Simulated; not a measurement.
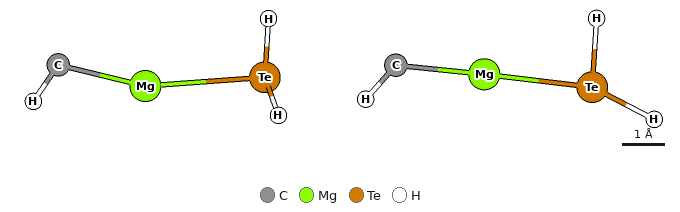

Two geometries of CH$_{3}$MgTe (charge +1), drawn at one scale. One is the start of a relaxation, the other its converged end. A ball-and-stick model, seen from a free direction.

Method: RKS PBE-D4/def2-SVP. (force threshold 0.03 eV/Å; at most 250 steps)

Question: Which geometry has the lower energy?

Answer: The left one is the relaxed one. The atom that moves furthest after the best rigid fit is an H atom (0.97 Å). By element the largest moves are H 0.97 Å, Te 0.86 Å, Mg 0.34 Å, C 0.07 Å. Near-neighbour distances that change, for instance: Mg–Te 2.614 → 2.944 Å, C–H 1.095 → 1.132 Å, C–Mg 2.138 → 2.162 Å, H–Te 1.663 → 1.684 Å. Among the angles between lasting bonds that change: Mg–Te–H 158.3° → 89.0°, H–Te–H 114.2° → 90.1°, C–Mg–Te 179.1° → 161.0°. After 11 geometry steps the energy has fallen by 30.6 kcal/mol. The largest force component goes from 1.1 to 0.0061 eV/Å.

Timing: the run behind this (6 atoms in its input) took 16 s of wall time on 2 threads of Arm Neoverse V1. Launch command: `dft run in.yaml --threads 2 --pin off --events-out ev --progress --plain --max-ram 4352MiB`. The host was shared, and the program was a development build.
